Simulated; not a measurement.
# Work function of Ta(110) under S

PBE in the unnamed code; the work function is that of the covered face.

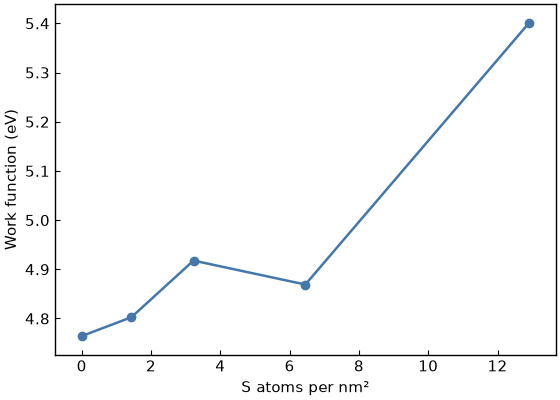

The clean face has 4.76 eV. With S the work function rises to 5.40 eV at 12.9 per nm², the densest layer that was run. S was placed in hollows in every run. Whether layers this dense form on the real surface, or with other sites, isn't tested.

| S per nm² | work function (eV) |
| --- | --- |
| 0.00 | 4.76 |
| 1.43 | 4.80 |
| 3.23 | 4.92 |
| 6.45 | 4.87 |
| 12.91 | 5.40 |

Unless a measurement is named, the values are calculated.

Wall times in the study that this comes from, which may hold more runs than are used here (unnamed code, PBE, cutoff 420 eV), all on 4 threads of Arm Neoverse V1, shared host:

| run | formula | atoms | k-mesh | wall time |
| --- | --- | --- | --- | --- |
| relaxation of atoms | Ta | 4 | 12×12×1 | 20 s |
| relaxation of atoms | Ta36S | 37 | 4×4×1 | 22 min |
| relaxation of atoms and DOS | Ta16S | 17 | 6×6×1 | 6.4 min |
| relaxation of atoms and DOS | Ta8S | 18 | 6×6×1 | 12 min |
| relaxation of atoms | Ta4S | 5 | 12×12×1 | 41 s |
